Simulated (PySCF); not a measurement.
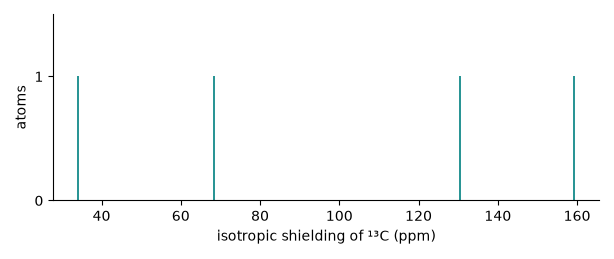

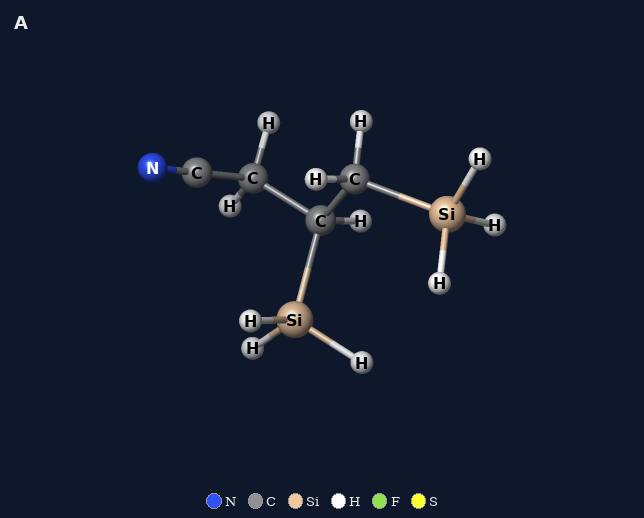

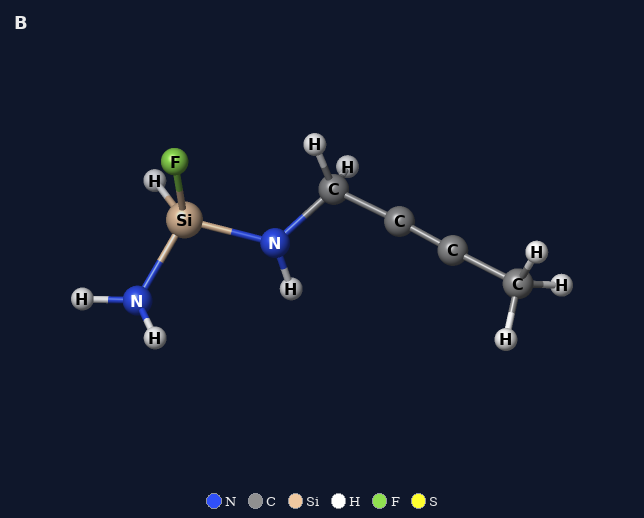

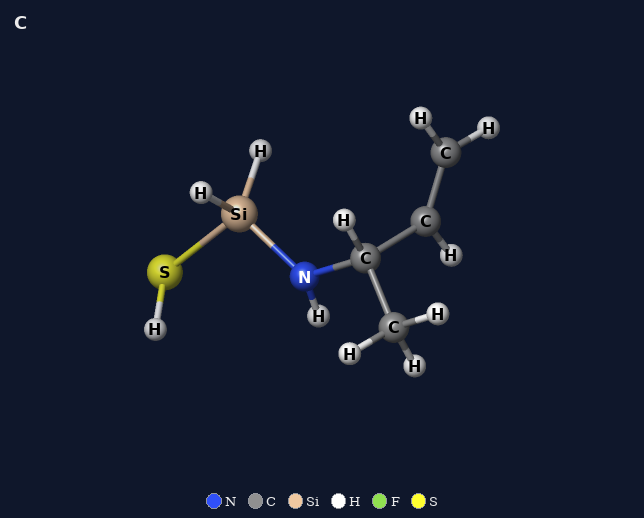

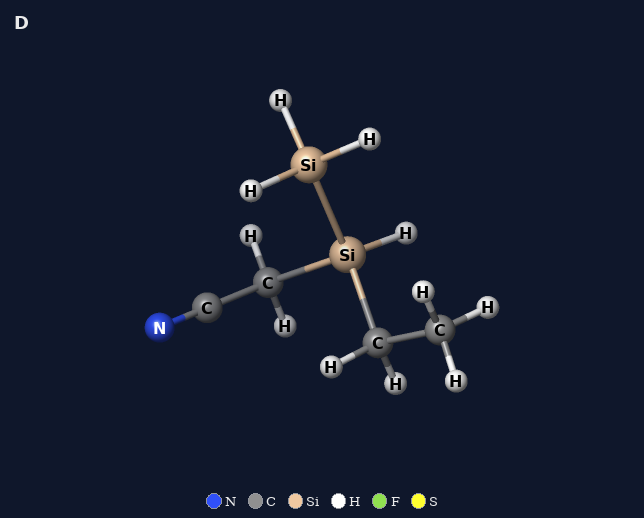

The sticks are computed shieldings of one of the molecules, for one fixed geometry (GFN2-xTB) with near-equal lines merged to their mean. Low shielding means a high chemical shift. Method: GIAO PBE0/pcSseg-1 NMR shielding, non-relativistic, gas phase (PySCF 2.14.0).

**Match the spectrum to a structure.**

C, `C=C[C@H](C)N[SiH2]S`. Its 4 C atoms give lines at 34.1, 68.4, 130.5, 159.3 ppm.

The geometry is semi-empirical. Around Si such bond lengths and angles can be off by a tenth of an ångström or more and by several degrees, and values that hang on the shape move with them.

Cost: 4 timed runs behind this (PBE0/pcSseg-1 NMR shielding; inputs of 17 to 18 atoms) took 56 to 68 s of wall time each, on one thread of Arm Neoverse N1. The hosts were shared, so the times are rough.
